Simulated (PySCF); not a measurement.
# H2S2 at CCSDT/STO-3G

What is the vertical ionisation energy of H2S2 at CCSDT/STO-3G? Input form: a Python script.

Program for the calculation: PySCF 2.14.0.

8 further runs of the same task are left out: 8 set aside as unsound or not needed.

**1. Starting point**

H2S2 has 4 atoms, charge 0, and is taken as a singlet. The shape is that of a GFN2-xTB optimisation.

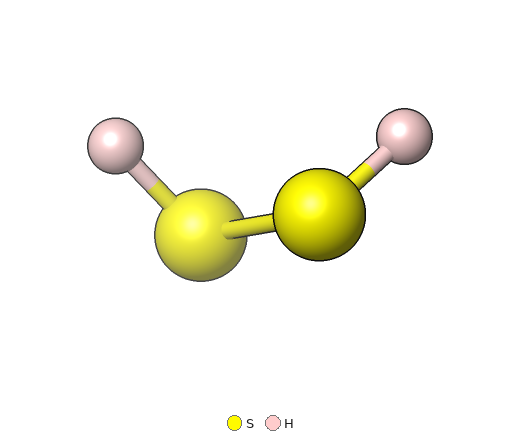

The structure, seen from a chosen angle (sulfur yellow, hydrogen pink).

**2. The energy at CCSDT/STO-3G**

run.py reads:

```python
# H2S2
from pyscf import gto, cc

molecule = gto.M(
    atom='S -0.427380 -0.511820 -0.893940; S -0.422510 0.717510 0.740680; H 0.706880 -0.077850 -1.459730; H 0.143010 -0.127830 1.612990',
    verbose=3,
    basis='sto-3g',
    max_memory=1860,
    spin=0,
)

mf = molecule.RHF()
mf.conv_tol = 1e-10
mf.kernel()
if not mf.converged:
    mf = mf.newton().run(mf.mo_coeff, mf.mo_occ)

mycc = cc.CCSDT(mf, frozen=10)
mycc.kernel()
e_tot = mycc.e_tot
print('E(%s) = %.9f' % ('CCSDT', e_tot))
```

On the command line:

```bash
$ OMP_NUM_THREADS=1 python run.py
```

Standard output:

```text
converged SCF energy = -787.490681887508
_make_eris_incore_RCCSDT

WARN: A large `blksize` is being used, which may cause large memory consumption
      for storing contraction intermediates. If memory is sufficient, consider using
      `pyscf.cc.rccsdt_highm.RCCSDT` instead.

RCCSDT converged
E(RCCSDT) = -787.5594071733542   E_corr = -0.06872528584646098
E_corr(same-spin) = -0.00167946662951601
E_corr(oppo-spin) = -0.067045819216945
E(CCSDT) = -787.559407173
```

It took 1 s on 1 thread of Arm Neoverse V1, shared host; peak memory 0.12 GiB.

**3. The doublet cation**

input.py reads:

```python
from pyscf import gto, cc

mol = gto.M(
    atom='''
S     -0.427380    -0.511820    -0.893940
S     -0.422510     0.717510     0.740680
H      0.706880    -0.077850    -1.459730
H      0.143010    -0.127830     1.612990
''',
    basis='sto-3g',
    max_memory=1860,
    charge=1,
    verbose=4,
    spin=1,
)

myscf = mol.UHF()
myscf.conv_tol = 1e-10
myscf.kernel()
if not myscf.converged:
    myscf = myscf.newton().run(myscf.mo_coeff, myscf.mo_occ)

mycc = cc.CCSDT(myscf, frozen=10)
mycc.kernel()
e_tot = mycc.e_tot
print('E = %.10f Eh' % e_tot)
```

On the command line:

```bash
$ OMP_NUM_THREADS=1 python input.py
```

Standard output:

```text
PySCF version 2.14.0

[INPUT] num. atoms = 4
[INPUT] num. electrons = 33
[INPUT] charge = 1
[INPUT] spin (= nelec alpha-beta = 2S) = 1
[INPUT] symmetry False subgroup None
[INPUT] Mole.unit = angstrom
[INPUT] Symbol           X                Y                Z      unit          X                Y                Z       unit  Magmom
[INPUT]  1 S     -0.427380000000  -0.511820000000  -0.893940000000 AA   -0.807631151117  -0.967199625075  -1.689301771794 Bohr   0.0
[INPUT]  2 S     -0.422510000000   0.717510000000   0.740680000000 AA   -0.798428184890   1.355897391637   1.399682345943 Bohr   0.0
[INPUT]  3 H      0.706880000000  -0.077850000000  -1.459730000000 AA    1.335809602933  -0.147115178797  -2.758489915811 Bohr   0.0
[INPUT]  4 H      0.143010000000  -0.127830000000   1.612990000000 AA    0.270249733074  -0.241563690503   3.048109341662 Bohr   0.0

nuclear repulsion = 85.5583699658017
number of shells = 12
number of NR pGTOs = 60
number of NR cGTOs = 20
basis = sto-3g
ecp = {}

******** <class 'pyscf.scf.uhf.UHF'> ********
method = UHF
initial guess = minao
damping factor = 0
level_shift factor = 0
DIIS = <class 'pyscf.scf.diis.CDIIS'>
diis_start_cycle = 1
diis_space = 8
diis_damp = 0
SCF conv_tol = 1e-10
SCF conv_tol_grad = None
SCF max_cycles = 50
direct_scf = True
direct_scf_tol = 1e-13
number electrons alpha = 17  beta = 16
Set gradient conv threshold to 1e-05
init E= -787.034249887016
[... the frontier-level lines of each cycle are left out ...]

cycle= 1 E= -787.223963561152  delta_E= -0.19  |g|= 0.0876  |ddm|= 1.88
cycle= 2 E= -787.231868827925  delta_E= -0.00791  |g|= 0.0179  |ddm|= 0.171
cycle= 3 E= -787.232301120843  delta_E= -0.000432  |g|= 0.00375  |ddm|= 0.0459
cycle= 4 E= -787.232336873657  delta_E= -3.58e-05  |g|= 0.00204  |ddm|= 0.0124
cycle= 5 E= -787.23235491789  delta_E= -1.8e-05  |g|= 0.000827  |ddm|= 0.0136
cycle= 6 E= -787.232357777771  delta_E= -2.86e-06  |g|= 0.00069  |ddm|= 0.00398
cycle= 7 E= -787.232360909479  delta_E= -3.13e-06  |g|= 0.000898  |ddm|= 0.00395
cycle= 8 E= -787.23235598532  delta_E= 4.92e-06  |g|= 0.000496  |ddm|= 0.00756
cycle= 9 E= -787.232354797604  delta_E= 1.19e-06  |g|= 0.0001  |ddm|= 0.00626
cycle= 10 E= -787.232354817336  delta_E= -1.97e-08  |g|= 2.63e-05  |ddm|= 0.000775
cycle= 11 E= -787.232354820526  delta_E= -3.19e-09  |g|= 1.99e-05  |ddm|= 0.000144
cycle= 12 E= -787.232354823337  delta_E= -2.81e-09  |g|= 1.89e-05  |ddm|= 0.000136
cycle= 13 E= -787.232354827156  delta_E= -3.82e-09  |g|= 1.84e-05  |ddm|= 0.00019
cycle= 14 E= -787.232354843958  delta_E= -1.68e-08  |g|= 1.67e-05  |ddm|= 0.000895
cycle= 15 E= -787.23235488526  delta_E= -4.13e-08  |g|= 1.1e-05  |ddm|= 0.00293
cycle= 16 E= -787.232354906971  delta_E= -2.17e-08  |g|= 5.91e-06  |ddm|= 0.00325
cycle= 17 E= -787.232354908307  delta_E= -1.34e-09  |g|= 2.21e-06  |ddm|= 0.000895
cycle= 18 E= -787.232354908343  delta_E= -3.55e-11  |g|= 7.67e-07  |ddm|= 0.000169
Extra cycle  E= -787.232354908344  delta_E= -1.25e-12  |g|= 6.51e-07  |ddm|= 2.68e-06
converged SCF energy = -787.232354908344  <S^2> = 0.75144501  2S+1 = 2.0014445

******** <class 'pyscf.cc.uccsdt.UCCSDT'> ********
UCCSDT nocc = (np.int64(7), np.int64(6)), nmo = (10, 10)
Allocating only the i<=j<=k part of the T3 amplitude in memory
frozen orbitals 10
max_cycle = 50
conv_tol = 1e-07
conv_tol_normt = 1e-06
diis with the T3 amplitude
diis_space = 6
diis_start_cycle = 0
diis_start_energy_diff = 1e+09
einsum_backend: numpy
_make_eris_incore_UCCSDT
blksize_o_aaa     7    blksize_v_aaa     4
blksize_o_aab     7    blksize_v_aab     4

WARN: A large `blksize_v_aaa` is being used, which may cause large memory consumption
      for storing contraction intermediates. If memory is sufficient, consider using
      `pyscf.cc.uccsdt_highm.UCCSDT` instead.

WARN: A large `blksize_v_aab` is being used, which may cause large memory consumption
      for storing contraction intermediates. If memory is sufficient, consider using
      `pyscf.cc.uccsdt_highm.UCCSDT` instead.

Approximate memory usage estimate
    T3 memory                27.5 KB
    R3 memory                27.5 KB
    ERIs memory               234 KB
    T1-ERIs memory            234 KB
    Intermediates memory      234 KB
    Block workspace           172 KB
Total estimated memory        957 KB
Init t2, MP2 energy = -0.0737359386901968
Init E_corr(UCCSDT) = -0.073735938691284
cycle =  1  E_corr(UCCSDT) = -0.090304924053  dE = -1.656898536139e-02  norm(d tamps) = 7.85500321e-02
cycle =  2  E_corr(UCCSDT) = -0.096316976604  dE = -6.012052551069e-03  norm(d tamps) = 3.41505399e-02
cycle =  3  E_corr(UCCSDT) = -0.100581946398  dE = -4.264969794346e-03  norm(d tamps) = 1.73950147e-02
cycle =  4  E_corr(UCCSDT) = -0.100850945326  dE = -2.689989277298e-04  norm(d tamps) = 5.16359876e-03
cycle =  5  E_corr(UCCSDT) = -0.100802479187  dE =  4.846613843167e-05  norm(d tamps) = 2.77011882e-03
cycle =  6  E_corr(UCCSDT) = -0.100822331313  dE = -1.985212588280e-05  norm(d tamps) = 9.84558171e-04
cycle =  7  E_corr(UCCSDT) = -0.100827697605  dE = -5.366291505854e-06  norm(d tamps) = 4.59532436e-04
cycle =  8  E_corr(UCCSDT) = -0.100830604115  dE = -2.906510130213e-06  norm(d tamps) = 2.45188393e-04
cycle =  9  E_corr(UCCSDT) = -0.100832552107  dE = -1.947991665890e-06  norm(d tamps) = 1.50871586e-04
cycle = 10  E_corr(UCCSDT) = -0.100831674055  dE =  8.780517262025e-07  norm(d tamps) = 8.86110968e-05
cycle = 11  E_corr(UCCSDT) = -0.100830386950  dE =  1.287104921963e-06  norm(d tamps) = 7.00945264e-05
cycle = 12  E_corr(UCCSDT) = -0.100829426180  dE =  9.607695842240e-07  norm(d tamps) = 6.18157561e-05
cycle = 13  E_corr(UCCSDT) = -0.100829153416  dE =  2.727648026613e-07  norm(d tamps) = 5.65639045e-05
cycle = 14  E_corr(UCCSDT) = -0.100829628549  dE = -4.751334722330e-07  norm(d tamps) = 4.93471658e-05
cycle = 15  E_corr(UCCSDT) = -0.100830147099  dE = -5.185496842613e-07  norm(d tamps) = 3.60956242e-05
cycle = 16  E_corr(UCCSDT) = -0.100830104468  dE =  4.263091482604e-08  norm(d tamps) = 2.07489551e-05
cycle = 17  E_corr(UCCSDT) = -0.100829762087  dE =  3.423805182839e-07  norm(d tamps) = 1.10867323e-05
cycle = 18  E_corr(UCCSDT) = -0.100829725538  dE =  3.654918068197e-08  norm(d tamps) = 5.57376736e-06
cycle = 19  E_corr(UCCSDT) = -0.100829737467  dE = -1.192867252198e-08  norm(d tamps) = 3.36752145e-06
cycle = 20  E_corr(UCCSDT) = -0.100829769872  dE = -3.240573179242e-08  norm(d tamps) = 2.11617957e-06
cycle = 21  E_corr(UCCSDT) = -0.100829769566  dE =  3.065809273117e-10  norm(d tamps) = 1.25257014e-06
cycle = 22  E_corr(UCCSDT) = -0.100829760813  dE =  8.752686408986e-09  norm(d tamps) = 7.84285975e-07
UCCSDT converged
E(UCCSDT) = -787.3331846691574   E_corr = -0.100829760813213
E_corr(same-spin) = -0.0150102482238032
E_corr(oppo-spin) = -0.0858195125894098
E = -787.3331846692 Eh
```

Run time: 1.6 s. Hardware: 1 thread of Arm Neoverse V1, shared host; peak memory 0.12 GiB.

**4. Outcome**

Level: CCSDT/STO-3G, 10 core orbitals frozen.

| quantity | value |
| --- | --- |
| singlet H2S2: total energy | -787.55941 Eh |
| singlet H2S2: dipole moment (Hartree–Fock density) | 1.08 D |
| singlet H2S2: HOMO energy (Hartree–Fock orbitals) | -7.35 eV |
| singlet H2S2: LUMO energy (Hartree–Fock orbitals) | 9.34 eV |
| singlet H2S2: HOMO–LUMO gap (Hartree–Fock orbitals) | 16.68 eV |
| singlet H2S2: correlation energy (10 core orbitals frozen) | -68.7 mEh |
| singlet H2S2: T1 diagnostic | 0.006 |
| doublet cation: total energy | -787.33318 Eh |
| doublet cation: HOMO energy (Hartree–Fock orbitals) (highest over α and β) | -13.94 eV |
| doublet cation: LUMO energy (Hartree–Fock orbitals) (lowest over α and β) | -6.71 eV |
| doublet cation: correlation energy (10 core orbitals frozen) | -100.8 mEh |
| doublet cation: ⟨S²⟩ of the reference determinant | 0.751 |
| doublet cation: T1 diagnostic | 0.010 |
| vertical ionisation energy (to the doublet cation) | 6.156 eV |

In words: The vertical ionisation energy comes to 6.16 eV (142 kcal/mol). In a minimal basis such a difference can be off by several eV, whatever the method. Mulliken charges (doublet cation) of the mean-field density run from +0.11 on H3 to +0.39 on S1.
